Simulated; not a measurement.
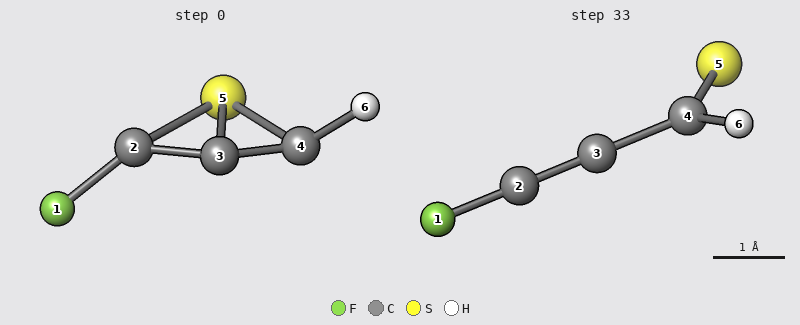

The structure of C$_{3}$HFS before (left) and after (right) a relaxation, at one scale.

A ball-and-stick model, seen from a free direction.

The run was meant to prepare an end point of a later path (hydrogen shift) calculation, from a guessed geometry; whether the relaxed structure still is that end point isn't judged here.

Theory: UKS B3LYP-D4/def2-SVP.

The input:
```yaml
crystal:
  periodic: [false, false, false]
  atoms:
    - { symbol: F, position_ang: [2.0237, -0.9966, -0.9681] }
    - { symbol: C, position_ang: [0.8462, -0.2351, -0.8007] }
    - { symbol: C, position_ang: [-0.2898, -0.3986, -0.2342] }
    - { symbol: C, position_ang: [-0.9996, 0.0055, 0.6499] }
    - { symbol: S, position_ang: [0.5585, 1.1873, 0.5968] }
    - { symbol: H, position_ang: [-2.0969, 0.3734, 0.7102] }
magnetization:
  spin_polarized: true
basis:
  gaussian: { orbitals: def2-SVP }
hamiltonian:
  xc: b3lyp
  dispersion: d4
relax:
  f_tol: 0.02
  max_steps: 50
output:
  orbitals: {}
```

Run as
```bash
dft run input.yaml --threads 2 --pin off --max-ram 3072MiB --backend cpu --events-out ev --progress --plain --runs-dir out
```

### Describe what moved and what it gained.

The largest move after the best rigid fit is that of S5, 1.46 Å. Largest moves by element: S 1.46 Å, F 0.77 Å, C 0.63 Å, H 0.45 Å. Some distances before and after: C2–S5 2.015 → 3.812 Å, C3–S5 1.981 → 2.710 Å, C4–S5 1.956 → 1.634 Å, C3–C4 1.204 → 1.417 Å. Bonds break, among them: C2–S5 (2.01 → 3.81 Å). Bond angles that change, for instance: C3–C4–S5 73.3° → 125.1°, F1–C2–C3 136.4° → 179.6°, C2–C3–C4 143.7° → 179.9°. Over 31 accepted moves (33 points after the start) the energy falls by 3.920 eV. The largest force component goes from 8 to 0.018 eV/Å. The line search rejected the trial steps at points 9, 14 of the run, counted from 0.

Timing: the B3LYP-D4/def2-SVP relaxation behind this (6 atoms in its input) took 35 s (wall time) on 2 threads of AMD EPYC 9R45 (Zen 5), with a peak memory of 0.23 GiB. The host was shared, and the program was a development build.
